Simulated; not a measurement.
# Transmission past a defect: Ta wire along [111], 4 atoms a period, vacancy of one Ta

Wanted: the relaxed defect and the transmission past it, beside the channels of the perfect wire.

Program: an electronic-structure code. Level of theory: DFT PBE, plane waves, PAW; relaxation of a wire's period, in the first sound run; inputs show where later runs differ. Results are calculated unless marked as measured.

## (1) The starting structure

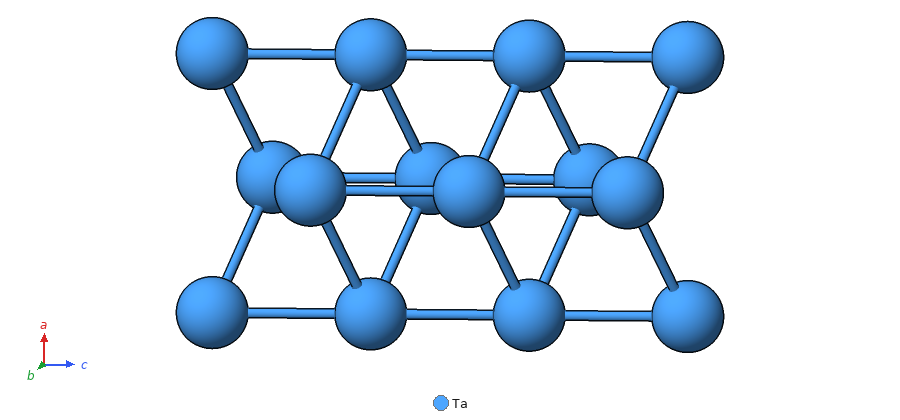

Start, viewed from the side, with the c axis across the page; tantalum blue. 1×1×3 cells are drawn. Some periodic images of atoms are drawn too.

The cell holds 4 atoms: 4 Ta. Its edges and angles: a = 11.495 Å, b = 9.511 Å, c = 2.875 Å, α = 90.0°, β = 90.0°, γ = 90.0°. Vacuum lies along a and b. The structure's axis is c.

## (2) Relaxation of atoms and period

Band widths follow the bond lengths, so the wire is relaxed first. The atoms and the third cell vector are free; the box across stays fixed as vacuum. A Fermi-Dirac smearing is set since the result may be a metal. The pressure printed is a third of the stress's trace over the whole box, vacuum included; only the stress along the axis is relaxed.

Input file input.yaml:

```yaml
crystal:
  lattice:
    - [11.495, 0.0, 0.0]
    - [0.0, 9.511, 0.0]
    - [0.0, 0.0, 2.8752043406]
  atoms:
    - { symbol: Ta, position: [0.295780774, 0.499987838, 0.0] }
    - { symbol: Ta, position: [0.500008222, 0.357480812, 0.333333333] }
    - { symbol: Ta, position: [0.500008222, 0.642494864, 0.666666667] }
    - { symbol: Ta, position: [0.70423567, 0.499987838, 0.0] }
kpoints:
  mp_grid: { grid: [1, 1, 28] }
scf:
  occupations: { method: fermi_dirac, width: 0.05 }
hamiltonian:
  xc: pbe
relax:
  cell: { fix: [a, b, alpha, beta, gamma] }
  max_steps: 60
```

Run with:

```console
dft run input.yaml --threads 4 --pin off --max-ram 16384MiB --backend cpu --events-out ev --progress --plain --runs-dir out
```

Numbers of over 12 decimals in the logs are rounded to 6 here.

The program printed:

```text
Engine: dft, aarch64-unknown-linux-gnu
Pseudopotentials: kind: paw
Pseudopotential: Ta, paw, valence charge 13, recommended cutoff 420 eV (normal), Ta.paw
Functional definition: PBE
  parameter kappa = 0.804
  parameter beta = 0.066725
  exchange = pbe_x(kappa = kappa, mu = beta*pi^2/3)
  correlation = pbe_c(beta = beta)
Crystal: 4 atoms, lattice volume = 314.343 Å³
Basis set: ecut = 420 eV, 6137 PW (Γ), exchange–correlation on 160×128×40 points (8 copies of the dense FFT grid, shifted against one another)
Bands: 32, of which v1, the nominal top of the filled ones, is band 26 counted from 1 (25 counted from 0)
Symmetry: 4 space group operations
Space group: P2/m (ITA 10), of the structure as read, at distance tolerance 6.8e-5 Å
k-points: 15 of 28
Non-local potential: Ta, projectors of the file, l = 0: 3, l = 1: 2, l = 2: 2, l = 3: 1
PAW form: soft (Blöchl's): semilocal exchange-correlation on the pseudo side does not see the compensation charge
PAW one-centre angular grid: Ta, 590 points (default); XC on 64 Gauss nodes
Initial density: superposition of atomic densities (neutral atoms: chi_scale 0, normalization atom), corrected by the library's trained network
Initial wavefunctions: pseudopotential atomic-orbital guess
Functional: x = pbe(κ = 0.804, μ = 0.219515), c = pbe(β = 0.066725)
SCF iter   1: F=—  HF=-39719.062253 eV  |F-HF|=—  |Δ(HF+E_count)|=         —  Δρ=6.78e-3  dr2=2.69e-1  ethr=1.77e-3  ⟨swp⟩=8.0  Hψ=2218  notcnv=0
preconditioner: auto → LDOS  [metal: Δε(μ)=0.050 eV  Ē_g=2.578 eV  σ=0.050 eV  W_gap=0.24  n_scr=32 (ndim 8)  ℏωp=9.4 eV  f_vac=0.532  D(μ)=8.14/eV (n_scr^D=40)  β→1.0]
SCF iter   2: F=—  HF=-39719.021392 eV  |F-HF|=—  |Δ(HF+E_count)|=   4.09e-2  Δρ=3.31e-3  dr2=5.44e-2  ethr=5.17e-4  ⟨swp⟩=3.5  Hψ=911  notcnv=0
SCF iter   3: F=—  HF=-39719.016300 eV  |F-HF|=—  |Δ(HF+E_count)|=   5.09e-3  Δρ=8.93e-4  dr2=7.43e-3  ethr=1.05e-4  ⟨swp⟩=2.8  Hψ=783  notcnv=0
SCF iter   4: F=—  HF=-39719.015851 eV  |F-HF|=—  |Δ(HF+E_count)|=   4.48e-4  Δρ=4.08e-4  dr2=8.48e-4  ethr=1.43e-5  ⟨swp⟩=2.1  Hψ=732  notcnv=0
SCF iter   5: F=—  HF=-39719.015719 eV  |F-HF|=—  |Δ(HF+E_count)|=   1.33e-4  Δρ=1.21e-4  dr2=2.16e-4  ethr=1.63e-6  ⟨swp⟩=2.0  Hψ=707  notcnv=0
SCF iter   6: F=—  HF=-39719.015740 eV  |F-HF|=—  |Δ(HF+E_count)|=   2.13e-5  Δρ=3.82e-5  dr2=9.78e-6  ethr=4.16e-7  ⟨swp⟩=2.0  Hψ=614  notcnv=0
SCF iter   7: F=—  HF=-39719.015774 eV  |F-HF|=—  |Δ(HF+E_count)|=   3.41e-5  Δρ=1.10e-5  dr2=4.76e-7  ethr=1.88e-8  ⟨swp⟩=2.0  Hψ=649  notcnv=0
SCF iter   8: F=—  HF=-39719.015775 eV  |F-HF|=—  |Δ(HF+E_count)|=   4.19e-7  Δρ=3.82e-6  dr2=1.03e-7  ethr=1.92e-10  ⟨swp⟩=5.9  Hψ=1899  notcnv=0
SCF iter   9: F=-39719.015775 eV  HF=-39719.015775 eV  |F-HF|=9.17e-10  |Δ(HF+E_count)|=   1.47e-8  Δρ=1.04e-6  dr2=7.24e-9  ethr=1.92e-10  ⟨swp⟩=5.0  Hψ=1627  notcnv=0
SCF 1 converged in 9 iterations: F = -39719.015775 eV  dr2 = 7.24e-9
  greatest PAW one-centre occupation: 0.999 electrons in one spin orbital (limit 2), on the Ta atom at site 2 (counted from 0), in its partial waves of l = 0
relax step   1: F+E_penalty+E_count = -39719.01577459 eV  Δ(F+E_penalty+E_count) = +0.000e0 eV  max|allowed force component| = 2.411e0 eV/Å  Δτ_max = 0.0000 Å  P = -5.582 GPa  Ω = 314.343 Å³  fix = [a, b, alpha, beta, gamma]  reactions: a -6.015, b -3.180 GPa; alpha +0.445 GPa/rad  (9 SCF iters, dr2 threshold 1.00e-7 eV, accepted)
Crystal: 4 atoms, lattice volume = 305.370 Å³
Basis set: ecut = 420 eV, 6009 PW (Γ), exchange–correlation on 160×128×40 points (8 copies of the dense FFT grid, shifted against one another)
Initial density: handed on by an earlier stage of this run
Initial wavefunctions: those handed on with the density
SCF iter   1: F=—  HF=-39720.493546 eV  |F-HF|=—  |Δ(HF+E_count)|=         —  Δρ=1.75e-2  dr2=3.78e0  ethr=3.10e-3  ⟨swp⟩=10.9  Hψ=2678  notcnv=0
preconditioner: auto → LDOS  [metal: Δε(μ)=0.017 eV  Ē_g=3.265 eV  σ=0.050 eV  W_gap=0.08  n_scr=32 (ndim 8)  ℏωp=9.5 eV  f_vac=0.574  D(μ)=8.39/eV (n_scr^D=42)  β→1.0]
SCF iter   2: F=—  HF=-39720.363998 eV  |F-HF|=—  |Δ(HF+E_count)|=   1.30e-1  Δρ=1.38e-2  dr2=2.04e0  ethr=3.10e-3  ⟨swp⟩=4.1  Hψ=1224  notcnv=0
SCF iter   3: F=—  HF=-39720.045744 eV  |F-HF|=—  |Δ(HF+E_count)|=   3.18e-1  Δρ=2.49e-3  dr2=4.36e-2  ethr=3.10e-3  ⟨swp⟩=3.1  Hψ=827  notcnv=0
SCF iter   4: F=—  HF=-39720.051039 eV  |F-HF|=—  |Δ(HF+E_count)|=   5.30e-3  Δρ=8.53e-4  dr2=3.40e-3  ethr=8.39e-5  ⟨swp⟩=2.5  Hψ=839  notcnv=0
SCF iter   5: F=—  HF=-39720.052259 eV  |F-HF|=—  |Δ(HF+E_count)|=   1.22e-3  Δρ=2.36e-4  dr2=1.92e-4  ethr=6.54e-6  ⟨swp⟩=2.1  Hψ=695  notcnv=0
SCF iter   6: F=—  HF=-39720.052444 eV  |F-HF|=—  |Δ(HF+E_count)|=   1.85e-4  Δρ=6.60e-5  dr2=1.43e-5  ethr=3.68e-7  ⟨swp⟩=2.7  Hψ=915  notcnv=0
SCF iter   7: F=—  HF=-39720.052456 eV  |F-HF|=—  |Δ(HF+E_count)|=   1.24e-5  Δρ=2.41e-5  dr2=4.79e-6  ethr=2.76e-8  ⟨swp⟩=3.1  Hψ=996  notcnv=0
SCF iter   8: F=—  HF=-39720.052457 eV  |F-HF|=—  |Δ(HF+E_count)|=   6.92e-7  Δρ=8.10e-6  dr2=4.46e-7  ethr=9.20e-9  ⟨swp⟩=2.1  Hψ=628  notcnv=0
SCF iter   9: F=-39720.052457 eV  HF=-39720.052457 eV  |F-HF|=6.24e-9  |Δ(HF+E_count)|=   3.53e-8  Δρ=2.08e-6  dr2=1.26e-8  ethr=7.69e-10  ⟨swp⟩=5.3  Hψ=1755  notcnv=0
SCF 2 converged in 9 iterations: F = -39720.052457 eV  dr2 = 1.26e-8
  greatest PAW one-centre occupation: 1.000 electrons in one spin orbital (limit 2), on the Ta atom at site 2 (counted from 0), in its partial waves of l = 0
relax step   2: F+E_penalty+E_count = -39720.05245700 eV  Δ(F+E_penalty+E_count) = -1.037e0 eV  max|allowed force component| = 1.341e0 eV/Å  Δτ_max = 0.1950 Å  P = +0.212 GPa  Ω = 305.370 Å³  energy of the carried Pulay correction = +6.184e-4 eV  fix = [a, b, alpha, beta, gamma]  reactions: a +0.059, b +1.576 GPa; alpha +0.424 GPa/rad  (9 SCF iters, dr2 threshold 4.00e-7 eV, accepted)
Crystal: 4 atoms, lattice volume = 301.044 Å³
Basis set: ecut = 420 eV, 5941 PW (Γ), exchange–correlation on 160×128×40 points (8 copies of the dense FFT grid, shifted against one another)
iter 1 solved again at ethr=7.12e-4 eV; its pass at ethr=3.10e-3 eV (dr2=3.70e-1 eV) is discarded
SCF iter   1: F=—  HF=-39720.296313 eV  |F-HF|=—  |Δ(HF+E_count)|=         —  Δρ=1.06e-2  dr2=3.83e-1  ethr=7.12e-4  ⟨swp⟩=1.3  Hψ=3064  notcnv=0
preconditioner: auto → LDOS  [metal: Δε(μ)=0.073 eV  Ē_g=3.002 eV  σ=0.050 eV  W_gap=0.32  n_scr=32 (ndim 8)  ℏωp=9.6 eV  f_vac=0.564  D(μ)=6.03/eV (n_scr^D=30)  β→1.0]
SCF iter   2: F=—  HF=-39720.283988 eV  |F-HF|=—  |Δ(HF+E_count)|=   1.23e-2  Δρ=5.72e-3  dr2=3.26e-1  ethr=7.12e-4  ⟨swp⟩=3.2  Hψ=988  notcnv=0
[...]
relax step  15: F+E_penalty+E_count = -39721.18068767 eV  Δ(F+E_penalty+E_count) = -9.140e-3 eV  max|allowed force component| = 1.828e-1 eV/Å  Δτ_max = 0.0083 Å  P = -0.110 GPa  Ω = 340.786 Å³  energy of the carried Pulay correction = -1.724e-3 eV  fix = [a, b, alpha, beta, gamma]  reactions: a -0.220, b -0.370 GPa; alpha +0.037 GPa/rad  (11 SCF iters, accepted)
relax step  16: F+E_penalty+E_count = -39721.18758010 eV  Δ(F+E_penalty+E_count) = -6.892e-3 eV  max|allowed force component| = 1.127e-1 eV/Å  Δτ_max = 0.0271 Å  P = -0.121 GPa  Ω = 348.456 Å³  energy of the carried Pulay correction = -2.198e-3 eV  fix = [a, b, alpha, beta, gamma]  reactions: a +0.146, b -0.084 GPa; alpha +0.062 GPa/rad  (6 SCF iters, dr2 threshold 4.00e-7 eV, accepted)
relax step  17: F+E_penalty+E_count = -39720.97414760 eV  Δ(F+E_penalty+E_count) = +2.134e-1 eV  max|allowed force component| = 1.616e0 eV/Å  Δτ_max = 0.0688 Å  P = +2.607 GPa  Ω = 336.958 Å³  energy of the carried Pulay correction = -1.483e-3 eV  fix = [a, b, alpha, beta, gamma]  (7 SCF iters, dr2 threshold 4.00e-7 eV, rejected (line search))
relax step  18: F+E_penalty+E_count = -39721.18970910 eV  Δ(F+E_penalty+E_count) = -2.129e-3 eV  max|allowed force component| = 1.342e-1 eV/Å  Δτ_max = 0.0213 Å  P = -0.025 GPa  Ω = 342.952 Å³  energy of the carried Pulay correction = -1.859e-3 eV  fix = [a, b, alpha, beta, gamma]  reactions: a -0.195, b -0.156 GPa; alpha +0.018 GPa/rad  (11 SCF iters, accepted)
relax step  19: F+E_penalty+E_count = -39721.19329475 eV  Δ(F+E_penalty+E_count) = -3.586e-3 eV  max|allowed force component| = 2.548e-2 eV/Å  Δτ_max = 0.0125 Å  P = -0.039 GPa  Ω = 345.899 Å³  energy of the carried Pulay correction = -2.042e-3 eV  fix = [a, b, alpha, beta, gamma]  reactions: a +0.020, b -0.082 GPa; alpha -0.002 GPa/rad  (7 SCF iters, dr2 threshold 4.00e-7 eV, accepted)
relax step  20: F+E_penalty+E_count = -39721.19334578 eV  Δ(F+E_penalty+E_count) = -5.103e-5 eV  max|allowed force component| = 3.875e-2 eV/Å  Δτ_max = 0.0044 Å  P = -0.041 GPa  Ω = 345.259 Å³  energy of the carried Pulay correction = -2.002e-3 eV  fix = [a, b, alpha, beta, gamma]  reactions: a +0.030, b -0.172 GPa; alpha +0.002 GPa/rad  (7 SCF iters, dr2 threshold 4.06e-8 eV, accepted)
relax step  21: F+E_penalty+E_count = -39721.19348097 eV  Δ(F+E_penalty+E_count) = -1.352e-4 eV  max|allowed force component| = 5.384e-3 eV/Å  Δτ_max = 0.0028 Å  P = -0.042 GPa  Ω = 345.416 Å³  energy of the carried Pulay correction = -2.012e-3 eV  fix = [a, b, alpha, beta, gamma]  reactions: a -0.015, b -0.111 GPa; alpha +0.001 GPa/rad  (6 SCF iters, dr2 threshold 9.39e-8 eV, accepted)
Basis set: ecut = 420 eV, 6787 PW (Γ), exchange–correlation on 160×128×48 points (8 copies of the dense FFT grid, shifted against one another)
Initial wavefunctions: pseudopotential atomic-orbital guess (no wavefunctions were taken with the density)
iter 1 solved again at ethr=1.95e-7 eV; its pass at ethr=3.10e-3 eV (dr2=1.01e-4 eV) is discarded
SCF iter   1: F=—  HF=-39721.190403 eV  |F-HF|=—  |Δ(HF+E_count)|=         —  Δρ=2.68e-4  dr2=2.43e-5  ethr=1.95e-7  ⟨swp⟩=4.7  Hψ=3685  notcnv=0
preconditioner: auto → LDOS  [metal: Δε(μ)=0.031 eV  Ē_g=3.271 eV  σ=0.050 eV  W_gap=0.15  n_scr=34 (ndim 8)  ℏωp=8.9 eV  f_vac=0.603  D(μ)=5.00/eV (n_scr^D=20)  β→1.0]
SCF iter   2: F=—  HF=-39721.197951 eV  |F-HF|=—  |Δ(HF+E_count)|=   7.55e-3  Δρ=2.13e-5  dr2=8.92e-6  ethr=4.66e-8  ⟨swp⟩=4.9  Hψ=1235  notcnv=0
SCF iter   3: F=—  HF=-39721.197940 eV  |F-HF|=—  |Δ(HF+E_count)|=   1.05e-5  Δρ=1.12e-5  dr2=1.22e-6  ethr=1.72e-8  ⟨swp⟩=2.2  Hψ=551  notcnv=0
SCF iter   4: F=—  HF=-39721.198053 eV  |F-HF|=—  |Δ(HF+E_count)|=   1.13e-4  Δρ=5.22e-6  dr2=3.09e-7  ethr=2.34e-9  ⟨swp⟩=2.2  Hψ=647  notcnv=0
SCF iter   5: F=—  HF=-39721.198053 eV  |F-HF|=—  |Δ(HF+E_count)|=   1.24e-7  Δρ=2.02e-6  dr2=5.77e-8  ethr=5.93e-10  ⟨swp⟩=2.6  Hψ=849  notcnv=0
SCF iter   6: F=—  HF=-39721.198053 eV  |F-HF|=—  |Δ(HF+E_count)|=  9.09e-10  Δρ=5.62e-7  dr2=2.07e-9  ethr=1.11e-10  ⟨swp⟩=2.1  Hψ=634  notcnv=0
SCF iter   7: F=—  HF=-39721.198053 eV  |F-HF|=—  |Δ(HF+E_count)|=   3.42e-9  Δρ=2.63e-7  dr2=1.26e-9  ethr=3.99e-12  ⟨swp⟩=3.1  Hψ=941  notcnv=0
SCF iter   8: F=—  HF=-39721.198053 eV  |F-HF|=—  |Δ(HF+E_count)|=  1.02e-10  Δρ=8.28e-8  dr2=7.56e-11  ethr=2.42e-12  ⟨swp⟩=2.2  Hψ=681  notcnv=0
SCF iter   9: F=-39721.198053 eV  HF=-39721.198053 eV  |F-HF|=0.00e0  |Δ(HF+E_count)|=  1.02e-10  Δρ=2.65e-8  dr2=6.19e-12  ethr=1.00e-12  ⟨swp⟩=5.9  Hψ=1869  notcnv=0
SCF 22 converged in 9 iterations: F = -39721.198053 eV  dr2 = 6.19e-12
relax step  22: F+E_penalty+E_count = -39721.19805317 eV  Δ(F+E_penalty+E_count) = -4.572e-3 eV  max|allowed force component| = 6.596e-3 eV/Å  Δτ_max = 0.0000 Å  P = -0.031 GPa  Ω = 345.416 Å³  fix = [a, b, alpha, beta, gamma]  reactions: a -0.008, b -0.104 GPa; alpha +0.001 GPa/rad  stress off target by 1.93e-2 GPa on what of the cell is left free  SCF on the basis re-selected at this cell (its energy is not comparable with the rows above)  (9 SCF iters)
basis re-selected at this cell: Δ(F+E_penalty+E_count) = -4.572e-3 eV, ΔP = +0.011 GPa vs the last step (what re-selecting the basis moved, of the pressure what is left beyond the Pulay correction that the steps carried, after the strain that the cell walked since its last selection, with what the two solves' SCF thresholds leave and, on support functions, any second-order correction that the steps lacked; it is no measure of the basis error at this ecutwfc). The dense FFT grid was sized anew with the basis: this SCF ran on 80×64×24 points, the steps before it on 80×64×20, so part of this shift can come from that change (see relax.cell in the input reference). [rest of the remark cut]
SCF converged after 9 iterations
Free energy (F): -39721.198053 eV
Harris-Foulkes:  -39721.198053 eV  (|F-HF|=0.00e0)
Internal energy: -39721.157052 eV  (E = F + TS)
E sigma→0 (E₀):  -39721.177553 eV
Entropy (-TS):   -0.041001 eV (-10.250 meV/atom)
Fermi energy:    1.402694 eV
--- Per-component energies (eV) ---
  E_band       = -1334.594812
  E_kinetic    = 1457.136163
  E_local      = -15387.663328  (includes V_loc(G=0)·N_el)
  E_nonlocal   = 66.418953
  E_hartree    = 6893.405551
  E_xc         = -866.196910
  E_vxc        = -805.883009  (∫ρ·V_xc dr)
  E_paw        = -33586.993383  (= ΣΔE_a)
  E_vpaw       = -451.415245  (= ΣTr[D̂ρ^β])
  E_aug_tail   = 0.000595  (compensation charges beyond the density's cutoff)
  E_ewald      = 1702.735307
  E_smearing   = -0.041001  (= −TS)
  E_closure    = 0.000000  (closes the sum)
  Σ components = -39721.198053   (vs F -39721.198053, Δ=0.00e0)
--- Forces (eV/Å), atoms counted from 1 ---
  atom   1  Ta     0.00659562     0.00000000     0.00000000
  atom   2  Ta     0.00000000    -0.00313684     0.00036992
  atom   3  Ta     0.00000000     0.00313684    -0.00036992
  atom   4  Ta    -0.00659562     0.00000000     0.00000000
  max |Σ_I F_I| component: 8.67e-19 eV/Å
--- Stress (GPa, compression-positive) ---
       -0.008302       0.000000       0.000000
        0.000000      -0.104109      -0.000511
        0.000000      -0.000511       0.019321
  P = ⅓ Tr σ = -0.0310 GPa (-0.310 kbar)
--- Relaxed structure (21 steps of the walk, 19 accepted, 1 SCFs on fresh bases) ---
  F+E_penalty+E_count = -39721.19805317 eV   max|allowed force component| = 6.596e-3 eV/Å   (the final SCF, on the basis selected at the relaxed cell)
  cell:  # Å, volume = 345.4156 Å³
    - [11.495, 0.0, 0.0]
    - [0.0, 9.511, 0]
    - [0.0, 0, 3.159416]
  atoms:
    - { symbol: Ta, position: [0.369471, 0.499987838, 6.033391962725e-19] }
    - { symbol: Ta, position: [0.500008222, 0.342111, 0.499978] }
    - { symbol: Ta, position: [0.500008222, 0.657864, 0.500022] }
    - { symbol: Ta, position: [0.630545, 0.499987838, 6.033391962725e-19] }
```

Elapsed: 52 s, on 4 threads of Arm Neoverse V1, shared host; peak memory 0.69 GiB.

Relaxation path:

| step | energy less that of the first step (eV) | largest force component (eV/Å) | pressure (GPa) | volume (Å³) |
| --- | --- | --- | --- | --- |
| 1 | 0.0000 | 2.4105 | -5.58 | 314.34 |
| 2 | -1.0367 | 1.3410 | 0.21 | 305.37 |
| 3 | -1.2067 | 0.3286 | -0.51 | 301.04 |
| 4 | -1.2601 | 0.1363 | -0.51 | 296.87 |
| 5 | -1.2726 | 0.0750 | 0.18 | 290.14 |
| 6 | -1.2800 | 0.1349 | 0.10 | 290.90 |
| 7 | -1.4049 | 0.4031 | -0.47 | 293.72 |
| 8 | -1.6170 | 0.4728 | -0.46 | 291.34 |
| 9 | -1.8807 | 0.1269 | 0.92 | 299.95 |
| 10 | -1.8999 | 1.5180 | 0.95 | 315.40 |
| 11 | -2.0986 | 0.6589 | -0.32 | 330.68 |
| 12 | -2.1487 | 0.1565 | -0.16 | 334.33 |
| 13 | -2.1558 | 0.0302 | 0.14 | 337.34 |
| 14 | -2.0743 | 1.1123 | 0.88 | 352.68 |
| 15 | -2.1649 | 0.1828 | -0.11 | 340.79 |
| 16 | -2.1718 | 0.1127 | -0.12 | 348.46 |
| 17 | -1.9584 | 1.6159 | 2.61 | 336.96 |
| 18 | -2.1739 | 0.1342 | -0.03 | 342.95 |
| 19 | -2.1775 | 0.0255 | -0.04 | 345.90 |
| 20 | -2.1776 | 0.0388 | -0.04 | 345.26 |
| 21 | -2.1777 | 0.0054 | -0.04 | 345.42 |
| 22* | -2.1823 | 0.0066 | -0.03 | 345.42 |

Relaxation steps marked * repeat the geometry before them on a plane-wave basis chosen anew for their cell, so energy and pressure can jump there. Relaxation steps 14, 17 were tried and not accepted.

Forces are held to the 4 operations that the run works with; a distortion that breaks them can't arise in this run.

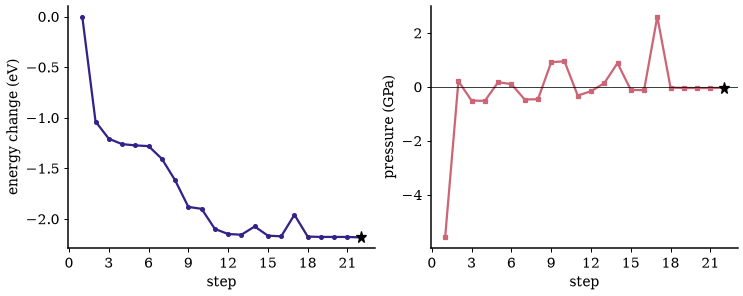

Energy and pressure along the relaxation. Stars mark steps on a basis chosen anew.

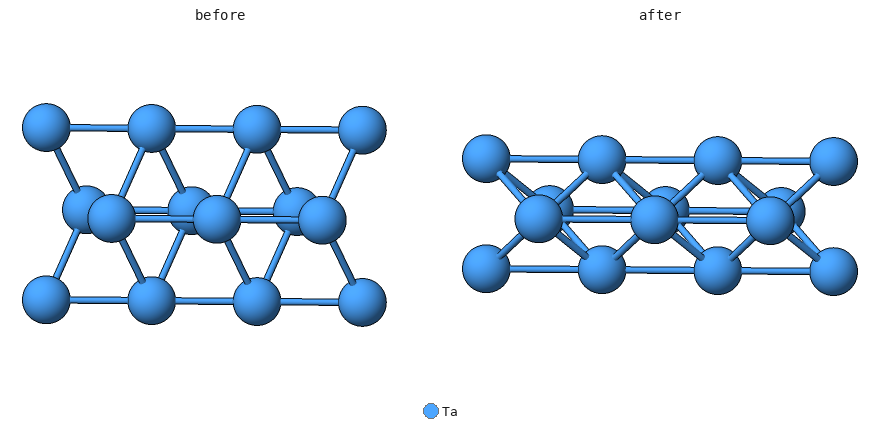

Before and after, at one scale.

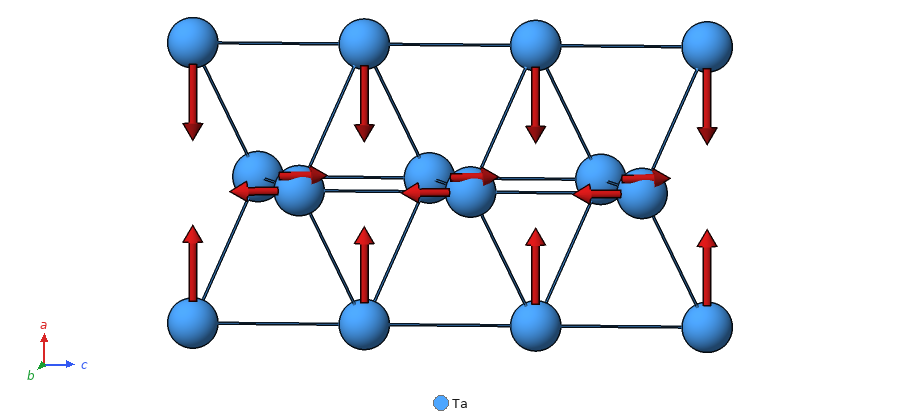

Displacements in the relaxation, exaggerated, measured against the changing cell; the longest in the cell stands for 0.85 Å. 1×1×3 cells are drawn. Some periodic images of atoms are drawn too.

```csv
cell as run,before,after,change
c (Å),2.875,3.159,+9.9 %
```

The atoms that moved most (Å, along periodic axes as changes of fractional coordinates times the final cell, across vacuum about the mean position):

```
atom      dx      dy      dz  length
 Ta4  -0.847   0.000   0.000   0.847
 Ta1   0.847   0.000   0.000   0.847
 Ta3   0.000   0.146  -0.526   0.546
 Ta2   0.000  -0.146   0.526   0.546
```

The relaxed structure:

```xyz
4
Lattice="11.4950 0.0000 0.0000 0.0000 9.5110 0.0000 0.0000 0.0000 3.1594" Properties=species:S:1:pos:R:3
Ta    4.2471    4.7554    0.0000
Ta    5.7476    3.2538    1.5796
Ta    5.7476    6.2569    1.5798
Ta    7.2481    4.7554    0.0000
```

This step gave:

| Quantity | Value |
| --- | --- |
| energy at zero smearing | -39721.1776 eV |
| cell length along the wire | 3.159 Å |

The cell's length comes to 3.159 Å with spin left out. 2 contacts a cell pass between under 1.1 and over 1.27 times the sum of covalent radii, so the wire has rearranged from the shape that names it.

(Part 1 of 4 ends here.)

[Logs are printed without paths, hosts, clocks, repeated set-up lines and the standing remarks that a program may print on its own settings, such as how far it seeks lower states.]

[Hosts, paths, dates, database ids (printed as entryN), source tags and the programs' standing remarks are cut or masked in the printed files.]
